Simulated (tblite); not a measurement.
**B3H5O: geometry relaxation (part 1 of 3)**

B3H5O, SMILES BBOB, computed with GFN2-xTB geometry optimisation, gas phase (tblite 0.8.0).

It belongs to a series of runs on one base structure; here: H on B replaced by BH2.

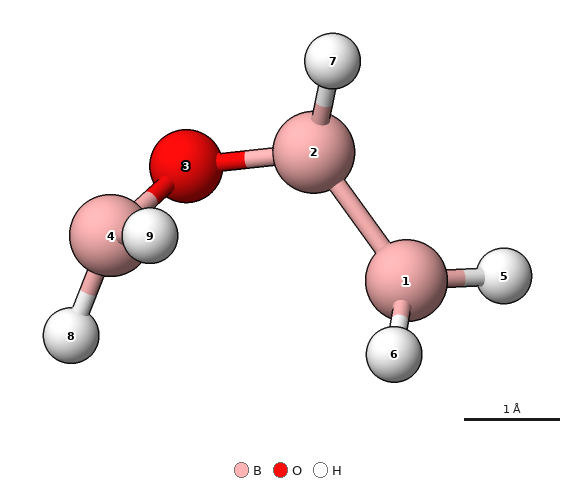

The structure as given in the input (ball-and-stick view, seen at a tilt; atoms are numbered from 1 in the order of the input).

The input:
```
{"job": {"kind": "relax", "xc": "GFN2-xTB", "basis": "xTB"}, "charge": 0, "multiplicity": 1}
B      1.391000    -0.535600    -0.082800
B      0.472100     0.849700    -0.280000
O     -0.817300     0.763400    -0.922400
B     -1.726000     0.023100    -0.046900
H      2.467900    -0.497500    -0.549100
H      1.154000    -1.339500     0.762200
H      0.628600     1.777600     0.456500
H     -2.133100    -1.003700    -0.477700
H     -1.423600    -0.031300     1.115200
```

The first line tells a small driver script what to run in tblite; the rest is the geometry in Å.

Run as:
```bash
OMP_NUM_THREADS=1 python <driver script> task.json out
```

Log:
```
step      E/eV     max force
  0    -280.38700    3.309
  1    -280.72734    1.939
  2    -280.90870    3.595
  3    -281.02332    0.955
  4    -281.10495    0.870
  5    -281.22156    1.024
  6    -281.28434    1.059
  7    -281.37099    1.125
  8    -281.47979    1.143
  9    -281.58937    1.001
 10    -281.64986    0.759
 11    -281.69697    0.655
 12    -281.75028    0.610
 13    -281.81185    0.758
 14    -281.87477    0.582
 15    -281.91438    0.746
 16    -281.96160    0.793
 17    -282.02871    1.143
 18    -282.07181    0.673
 19    -282.11849    0.580
 20    -282.13459    0.356
 21    -282.15687    0.348
 22    -282.16785    0.339
 23    -282.18090    0.262
 24    -282.18852    0.252
 25    -282.19581    0.261
 26    -282.20226    0.219
 27    -282.20970    0.285
 28    -282.21568    0.225
 29    -282.21946    0.191
 30    -282.22220    0.201
 31    -282.22626    0.227
 32    -282.23276    0.333
 33    -282.24178    0.343
 34    -282.25222    0.354
 35    -282.26265    0.367
 36    -282.27164    0.306
 37    -282.28043    0.375
 38    -282.28757    0.322
 39    -282.29066    0.207
 40    -282.29486    0.202
 41    -282.29682    0.141
 42    -282.29924    0.084
 43    -282.30112    0.126
 44    -282.30274    0.085
 45    -282.30346    0.070
 46    -282.30386    0.056
 47    -282.30459    0.069
 48    -282.30556    0.078
 49    -282.30672    0.087
 50    -282.30772    0.093
 51    -282.30862    0.085
 52    -282.30976    0.090
 53    -282.31129    0.124
 54    -282.31295    0.104
 55    -282.31423    0.094
 56    -282.31506    0.074
 57    -282.31561    0.055
 58    -282.31596    0.054
 59    -282.31620    0.056
 60    -282.31636    0.040
 61    -282.31646    0.029
 62    -282.31654    0.022
 63    -282.31661    0.021
 64    -282.31665    0.016
 65    -282.31668    0.017
 66    -282.31671    0.017
 67    -282.31675    0.021
 68    -282.31680    0.025
 69    -282.31684    0.022
 70    -282.31686    0.016
 71    -282.31688    0.011
 72    -282.31689    0.012
 73    -282.31690    0.013
 74    -282.31691    0.009
```

Trajectory as extended XYZ (Å, eV, eV/Å), 75 frames, from step=0 to step=74:
```
9
Properties=species:S:1:pos:R:3:forces:R:3 step=0 energy=-280.38700
B     1.3910   -0.5356   -0.0828    0.5440   0.8560   0.1290
B     0.4721    0.8497   -0.2800   -1.8970  -0.4570   0.1310
O    -0.8173    0.7634   -0.9224   -0.5190  -1.6430   2.7110
B    -1.7260    0.0231   -0.0469    2.9970   0.0890  -1.3990
H     2.4679   -0.4975   -0.5491    0.0150  -0.5150  -0.0220
H     1.1540   -1.3395    0.7622    0.0230   0.3270  -0.5010
H     0.6286    1.7776    0.4565    0.1560   0.0000  -0.4220
H    -2.1331   -1.0037   -0.4777   -0.7550   0.8130  -0.2800
H    -1.4236   -0.0313    1.1152   -0.5660   0.5290  -0.3480
9
Properties=species:S:1:pos:R:3:forces:R:3 step=1 energy=-280.72734
B     1.3987   -0.5234   -0.0810    0.3220   0.7390   0.1270
B     0.4450    0.8432   -0.2781   -1.0900  -0.3020   0.3650
O    -0.8247    0.7399   -0.8837   -0.0650  -1.0300   1.5990
B    -1.6832    0.0244   -0.0669    1.7710  -0.5870  -0.5280
H     2.4681   -0.5049   -0.5494    0.1300  -0.4340  -0.0690
H     1.1543   -1.3349    0.7550    0.0330   0.3490  -0.4600
H     0.6309    1.7776    0.4505    0.0840  -0.0150  -0.4460
H    -2.1439   -0.9921   -0.4817   -0.6890   0.8200  -0.3120
H    -1.4317   -0.0237    1.1102   -0.4960   0.4610  -0.2750
9
Properties=species:S:1:pos:R:3:forces:R:3 step=2 energy=-280.90870
B     1.4125   -0.4931   -0.0758    0.1170   0.4450   0.0620
B     0.3980    0.8304   -0.2642    0.7920   0.0690   0.6880
O    -0.8289    0.6960   -0.8151    1.5930   1.0650  -1.5330
B    -1.6072    0.0030   -0.0913   -1.6980  -2.5030   1.9440
H     2.4729   -0.5227   -0.5521    0.1910  -0.2650  -0.1140
H     1.1556   -1.3208    0.7362    0.0330   0.3310  -0.3170
H     0.6345    1.7770    0.4325   -0.0400   0.0960  -0.3710
H    -2.1720   -0.9589   -0.4943   -0.6170   0.5550  -0.4080
H    -1.4520   -0.0049    1.0988   -0.3710   0.2050   0.0490
9
Properties=species:S:1:pos:R:3:forces:R:3 step=3 energy=-281.02332
B     1.4143   -0.4885   -0.0752    0.1940   0.3740   0.0770
B     0.4036    0.8307   -0.2581    0.7320   0.0280   0.6120
O    -0.8144    0.7050   -0.8272   -0.0250  -0.2920  -0.1610
B    -1.6207   -0.0197   -0.0746   -0.0450  -0.7860   0.4160
H     2.4745   -0.5255   -0.5531    0.1760  -0.2540  -0.1170
H     1.1559   -1.3177    0.7331    0.0270   0.3000  -0.2880
H     0.6343    1.7780    0.4290    0.0030   0.1970  -0.2740
H    -2.1782   -0.9536   -0.4982   -0.7170   0.2860  -0.4470
H    -1.4558   -0.0027    1.0991   -0.3450   0.1470   0.1830
9
Properties=species:S:1:pos:R:3:forces:R:3 step=4 energy=-281.10495
B     1.4224   -0.4722   -0.0724    0.3000   0.1750   0.0560
B     0.4096    0.8284   -0.2406    0.5230   0.0560   0.3110
O    -0.8082    0.6945   -0.8211   -0.1420  -0.5970   0.1770
B    -1.6115   -0.0509   -0.0636    0.1710  -0.1010  -0.0410
H     2.4794   -0.5358   -0.5563    0.1440  -0.1960  -0.1260
H     1.1569   -1.3073    0.7218    0.0180   0.2300  -0.1880
H     0.6352    1.7823    0.4182    0.0220   0.3800  -0.1130
H    -2.2014   -0.9384   -0.5114   -0.7470   0.0480  -0.4430
H    -1.4689    0.0053    1.1004   -0.2880   0.0050   0.3660
9
Properties=species:S:1:pos:R:3:forces:R:3 step=5 energy=-281.22156
B     1.4477   -0.4363   -0.0655    0.4760  -0.2190  -0.0100
B     0.4239    0.8245   -0.2030    0.1830   0.2320  -0.2200
O    -0.7925    0.6586   -0.7995    0.0040  -0.8800   0.5230
B    -1.5866   -0.1142   -0.0452   -0.0540   0.5320  -0.5290
H     2.4922   -0.5612   -0.5658    0.1060  -0.0680  -0.1510
H     1.1591   -1.2815    0.6952    0.0000   0.0430   0.0530
H     0.6378    1.8014    0.3948    0.0140   0.6540   0.1150
H    -2.2659   -0.9065   -0.5481   -0.5120  -0.0090  -0.2230
H    -1.5021    0.0211    1.1118   -0.2170  -0.2830   0.4420
9
Properties=species:S:1:pos:R:3:forces:R:3 step=6 energy=-281.28434
B     1.4729   -0.4158   -0.0611    0.4350  -0.3350  -0.0340
B     0.4359    0.8264   -0.1815    0.0990   0.3630  -0.4070
O    -0.7773    0.6223   -0.7785    0.2220  -0.8570   0.5810
B    -1.5755   -0.1531   -0.0383   -0.4320   0.6530  -0.4690
H     2.5028   -0.5795   -0.5748    0.1440  -0.0060  -0.1880
H     1.1606   -1.2636    0.6784    0.0010  -0.0860   0.1970
H     0.6397    1.8252    0.3805   -0.0400   0.6580   0.1210
H    -2.3169   -0.8828   -0.5756   -0.2210   0.0890  -0.0020
H    -1.5285    0.0270    1.1257   -0.2070  -0.4810   0.1990
9
Properties=species:S:1:pos:R:3:forces:R:3 step=7 energy=-281.37099
B     1.5136   -0.3956   -0.0561    0.2160  -0.2900  -0.0200
B     0.4579    0.8374   -0.1603    0.0350   0.3890  -0.5020
O    -0.7501    0.5604   -0.7440    0.5880  -0.5840   0.5900
B    -1.5769   -0.1948   -0.0334   -0.8830   0.6700  -0.1920
H     2.5203   -0.6034   -0.5908    0.2070   0.0360  -0.2310
H     1.1627   -1.2422    0.6607    0.0340  -0.2030   0.3100
H     0.6406    1.8692    0.3634   -0.1440   0.4650  -0.0130
H    -2.3868   -0.8488   -0.6109    0.1690   0.2090   0.2610
H    -1.5677    0.0238    1.1462   -0.2210  -0.6920  -0.2020
9
Properties=species:S:1:pos:R:3:forces:R:3 step=8 energy=-281.47979
B     1.5613   -0.3829   -0.0514   -0.0750  -0.1060   0.0240
B     0.4884    0.8589   -0.1490   -0.0370   0.1710  -0.4310
O    -0.7105    0.4822   -0.6984    0.8150  -0.1100   0.6070
B    -1.6025   -0.2206   -0.0325   -0.9530   0.6200   0.1150
H     2.5436   -0.6270   -0.6132    0.2070   0.0480  -0.2280
H     1.1657   -1.2244    0.6500    0.1210  -0.2190   0.3130
H     0.6380    1.9276    0.3462   -0.2480   0.0870  -0.2570
H    -2.4573   -0.8112   -0.6430    0.4520   0.2790   0.4080
H    -1.6131    0.0033    1.1662   -0.2830  -0.7680  -0.5500
9
Properties=species:S:1:pos:R:3:forces:R:3 step=9 energy=-281.58937
B     1.5992   -0.3831   -0.0482   -0.2490   0.1140   0.0440
B     0.5177    0.8831   -0.1555   -0.0190  -0.1890  -0.1180
O    -0.6654    0.4132   -0.6493    0.4220   0.2740   0.6250
B    -1.6499   -0.2123   -0.0366   -0.2460   0.5210   0.3010
H     2.5663   -0.6418   -0.6366    0.1160   0.0270  -0.1560
H     1.1705   -1.2175    0.6524    0.2430  -0.1210   0.2020
H     0.6302    1.9812    0.3315   -0.2800  -0.2980  -0.5060
H    -2.5018   -0.7812   -0.6585    0.4050   0.2880   0.2940
H    -1.6534   -0.0355    1.1755   -0.3920  -0.6150  -0.6860
9
Properties=species:S:1:pos:R:3:forces:R:3 step=10 energy=-281.64986
B     1.6059   -0.3892   -0.0476   -0.1520   0.1530   0.0180
B     0.5261    0.8901   -0.1684    0.2160  -0.2430   0.1940
O    -0.6448    0.3956   -0.6208   -0.1120   0.3470   0.4540
B    -1.6759   -0.1840   -0.0389    0.2550   0.2690   0.2950
H     2.5747   -0.6420   -0.6469   -0.0050   0.0100  -0.0710
H     1.1766   -1.2221    0.6626    0.2950  -0.0220   0.1010
H     0.6217    1.9946    0.3216   -0.2270  -0.3660  -0.5860
H    -2.5005   -0.7712   -0.6527    0.1660   0.2580   0.0640
H    -1.6702   -0.0658    1.1660   -0.4360  -0.4070  -0.4690
9
Properties=species:S:1:pos:R:3:forces:R:3 step=11 energy=-281.69697
B     1.6124   -0.3882   -0.0464    0.0350   0.0440  -0.0180
B     0.5366    0.8915   -0.1717    0.3070  -0.2190   0.3310
O    -0.6289    0.3834   -0.5870   -0.3650   0.4010   0.2570
B    -1.6883   -0.1641   -0.0345    0.3090  -0.0310   0.0460
H     2.5821   -0.6446   -0.6572   -0.1460   0.0330   0.0180
H     1.1870   -1.2236    0.6698    0.3280   0.0520   0.0360
H     0.6113    2.0014    0.3010   -0.1390  -0.3030  -0.5640
H    -2.5036   -0.7545   -0.6509    0.0880   0.2710  -0.0640
H    -1.6951   -0.0953    1.1517   -0.4170  -0.2470  -0.0420
9
Properties=species:S:1:pos:R:3:forces:R:3 step=12 energy=-281.75028
B     1.6279   -0.3816   -0.0444    0.2070  -0.1390  -0.0300
B     0.5560    0.8898   -0.1648    0.1620  -0.1980   0.3070
O    -0.6104    0.3685   -0.5353   -0.4030   0.4460   0.0790
B    -1.6973   -0.1524   -0.0277    0.2120  -0.2650  -0.2500
H     2.5904   -0.6514   -0.6713   -0.2410   0.0730   0.0760
H     1.2067   -1.2201    0.6754    0.3560   0.0920   0.0060
H     0.5966    2.0095    0.2610   -0.0020  -0.1490  -0.4590
H    -2.5163   -0.7215   -0.6557    0.0730   0.2710  -0.2030
H    -1.7401   -0.1347    1.1375   -0.3620  -0.1310   0.4730
9
Properties=species:S:1:pos:R:3:forces:R:3 step=13 energy=-281.81185
B     1.6557   -0.3718   -0.0411    0.2890  -0.3080  -0.0230
B     0.5821    0.8836   -0.1470   -0.0820  -0.0920   0.1780
O    -0.5884    0.3526   -0.4638   -0.4460   0.3690  -0.0350
B    -1.7042   -0.1519   -0.0222    0.0970  -0.3230  -0.2660
H     2.5987   -0.6622   -0.6896   -0.2390   0.1200   0.0780
H     1.2388   -1.2108    0.6793    0.3680   0.0540   0.0400
H     0.5788    2.0211    0.1987    0.1690   0.0120  -0.3110
H    -2.5389   -0.6688   -0.6704    0.1160   0.2390  -0.3660
H    -1.8090   -0.1858    1.1309   -0.2720  -0.0710   0.7040
9
Properties=species:S:1:pos:R:3:forces:R:3 step=14 energy=-281.87477
B     1.6935   -0.3642   -0.0371    0.2010  -0.3300   0.0060
B     0.6092    0.8726   -0.1207   -0.3330   0.1260  -0.0210
O    -0.5704    0.3435   -0.3756   -0.4300   0.1750  -0.0900
B    -1.7080   -0.1594   -0.0165   -0.1890  -0.3100   0.1070
H     2.6042   -0.6731   -0.7105   -0.0990   0.1410  -0.0070
H     1.2869   -1.1985    0.6848    0.3470  -0.0810   0.1490
H     0.5606    2.0325    0.1136    0.3680   0.1030  -0.1470
H    -2.5624   -0.5976   -0.6964    0.2330   0.1980  -0.4950
H    -1.8999   -0.2499    1.1332   -0.0960  -0.0220   0.4980
9
Properties=species:S:1:pos:R:3:forces:R:3 step=15 energy=-281.91438
B     1.7172   -0.3656   -0.0347   -0.0310  -0.1590   0.0600
B     0.6190    0.8644   -0.1031   -0.4330   0.1800  -0.1880
O    -0.5724    0.3504   -0.3194   -0.2000   0.0510  -0.0790
B    -1.7101   -0.1666   -0.0085   -0.5410  -0.3120   0.4080
H     2.6036   -0.6753   -0.7230    0.0890   0.1120  -0.1380
H     1.3279   -1.1938    0.6933    0.3040  -0.2060   0.2480
H     0.5548    2.0339    0.0513    0.4900   0.1800  -0.0320
H    -2.5655   -0.5477   -0.7205    0.2720   0.1440  -0.5230
H    -1.9611   -0.2936    1.1395    0.0500   0.0110   0.2450
9
Properties=species:S:1:pos:R:3:forces:R:3 step=16 energy=-281.96160
B     1.7437   -0.3695   -0.0304   -0.2860   0.0740   0.0590
B     0.6242    0.8588   -0.0868   -0.5120   0.1710  -0.3280
O    -0.5798    0.3557   -0.2556   -0.1750  -0.1190   0.0470
B    -1.7232   -0.1791    0.0074   -0.5880  -0.1500   0.5100
H     2.6058   -0.6761   -0.7410    0.2020   0.1000  -0.2190
H     1.3803   -1.1925    0.7080    0.2690  -0.2970   0.3300
H     0.5584    2.0411   -0.0197    0.5540   0.0870   0.0620
H    -2.5660   -0.4890   -0.7594    0.3590   0.0850  -0.3860
H    -2.0299   -0.3434    1.1524    0.1770   0.0490  -0.0750
9
Properties=species:S:1:pos:R:3:forces:R:3 step=17 energy=-282.02871
B     1.7489   -0.3899   -0.0270   -0.7240   0.3480   0.2110
B     0.5985    0.8458   -0.0799   -0.3090  -0.0550  -0.4530
O    -0.6335    0.4090   -0.2014    0.5250  -0.2150   0.2110
B    -1.7410   -0.1866    0.0353   -0.9570  -0.1270   0.6120
H     2.5957   -0.6567   -0.7555    0.3890   0.0380  -0.3790
H     1.4612   -1.2104    0.7453    0.2180  -0.2550   0.3070
H     0.5857    2.0213   -0.1027    0.6150   0.3290   0.1590
H    -2.5120   -0.4309   -0.8109    0.0040  -0.1380  -0.3290
H    -2.0899   -0.3956    1.1717    0.2390   0.0750  -0.3380
9
Properties=species:S:1:pos:R:3:forces:R:3 step=18 energy=-282.07181
B     1.7669   -0.3954   -0.0184   -0.5660   0.3010  -0.0380
B     0.5902    0.8449   -0.0769   -0.3150   0.0190  -0.4270
O    -0.6483    0.4059   -0.1238   -0.0740  -0.4470   0.3840
B    -1.7836   -0.2005    0.0654   -0.2350   0.3640   0.0960
H     2.6061   -0.6522   -0.7861    0.0520   0.1350  -0.0810
H     1.5337   -1.2199    0.7762    0.2220  -0.0890   0.1890
H     0.6147    2.0414   -0.1792    0.4540  -0.2400   0.2320
H    -2.5044   -0.3656   -0.8738    0.2270  -0.1840   0.2600
H    -2.1617   -0.4526    1.1914    0.2340   0.1410  -0.6150
9
Properties=species:S:1:pos:R:3:forces:R:3 step=19 energy=-282.11849
B     1.7331   -0.4034   -0.0196   -0.2730   0.1890  -0.1270
B     0.5660    0.8479   -0.1021    0.0830  -0.2690  -0.1730
O    -0.6666    0.4176   -0.1625   -0.2480  -0.3210   0.4150
B    -1.7960   -0.1874    0.0649    0.2970   0.3610  -0.0250
H     2.6015   -0.6377   -0.7784   -0.1370   0.1370   0.0700
H     1.5240   -1.2339    0.7855    0.1860   0.0710   0.0500
H     0.6391    2.0316   -0.1376    0.3480   0.0160   0.0990
H    -2.4753   -0.4048   -0.8639   -0.2360  -0.2340  -0.0530
H    -2.1123   -0.4240    1.1884   -0.0190   0.0510  -0.2560
9
Properties=species:S:1:pos:R:3:forces:R:3 step=20 energy=-282.13459
B     1.7247   -0.4032   -0.0212   -0.1270   0.0500  -0.1210
B     0.5622    0.8438   -0.1103    0.0540  -0.1810  -0.0860
O    -0.6719    0.4159   -0.1510   -0.0320  -0.1280   0.3310
B    -1.8020   -0.1795    0.0686    0.1720   0.2040  -0.1320
H     2.5995   -0.6317   -0.7799   -0.1940   0.1410   0.1090
H     1.5353   -1.2369    0.7930    0.1700   0.1740  -0.0320
H     0.6511    2.0317   -0.1399    0.2890  -0.0970   0.0770
H    -2.4708   -0.4058   -0.8680   -0.2410  -0.2070  -0.0210
H    -2.1146   -0.4284    1.1836   -0.0900   0.0450  -0.1260
9
Properties=species:S:1:pos:R:3:forces:R:3 step=21 energy=-282.15687
B     1.7136   -0.4019   -0.0261    0.0920  -0.1580  -0.0580
B     0.5592    0.8330   -0.1231    0.1060   0.0590   0.0680
O    -0.6734    0.4113   -0.1111    0.0460   0.0890   0.1120
B    -1.8126   -0.1626    0.0724   -0.0450  -0.0850  -0.1720
H     2.5924   -0.6198   -0.7830   -0.1860   0.1200   0.0820
H     1.5649   -1.2357    0.8055    0.1200   0.3000  -0.1290
H     0.6735    2.0285   -0.1546    0.1960  -0.2790   0.0540
H    -2.4697   -0.4011   -0.8758   -0.1560  -0.1150   0.0210
H    -2.1342   -0.4455    1.1705   -0.1730   0.0700   0.0220
9
Properties=species:S:1:pos:R:3:forces:R:3 step=22 energy=-282.16785
B     1.7111   -0.4031   -0.0289    0.1250  -0.1670  -0.0160
B     0.5596    0.8266   -0.1262    0.0140   0.0760   0.1230
O    -0.6758    0.4122   -0.0788    0.1290   0.1620  -0.0070
B    -1.8196   -0.1569    0.0749   -0.1450  -0.1780  -0.1490
H     2.5859   -0.6115   -0.7858   -0.1050   0.0870  -0.0010
H     1.5902   -1.2302    0.8122    0.0800   0.2910  -0.1140
H     0.6893    2.0210   -0.1719    0.1540  -0.2950   0.0620
H    -2.4704   -0.3922   -0.8840   -0.0670  -0.0680   0.0730
H    -2.1569   -0.4598    1.1634   -0.1860   0.0920   0.0280
9
Properties=species:S:1:pos:R:3:forces:R:3 step=23 energy=-282.18090
B     1.7076   -0.4056   -0.0327    0.1040  -0.0830   0.0140
B     0.5574    0.8170   -0.1263    0.0430   0.0590   0.1530
O    -0.6798    0.4190   -0.0397   -0.0160   0.1010  -0.1310
B    -1.8263   -0.1558    0.0764   -0.1780  -0.1610  -0.1060
H     2.5749   -0.5989   -0.7889    0.0490   0.0390  -0.1550
H     1.6243   -1.2170    0.8179    0.0270   0.1790  -0.0010
H     0.7148    2.0028   -0.1919    0.1040  -0.2000   0.0770
H    -2.4717   -0.3835   -0.8938    0.0510  -0.0290   0.1200
H    -2.1876   -0.4719    1.1538   -0.1820   0.0960   0.0280
```

Timing: the GFN2-xTB geometry optimisation behind this (9 atoms in its input) took 0.34 s of wall time on one thread of Arm Neoverse N1, with a peak memory of 0.18 GiB. The host was shared with other jobs.
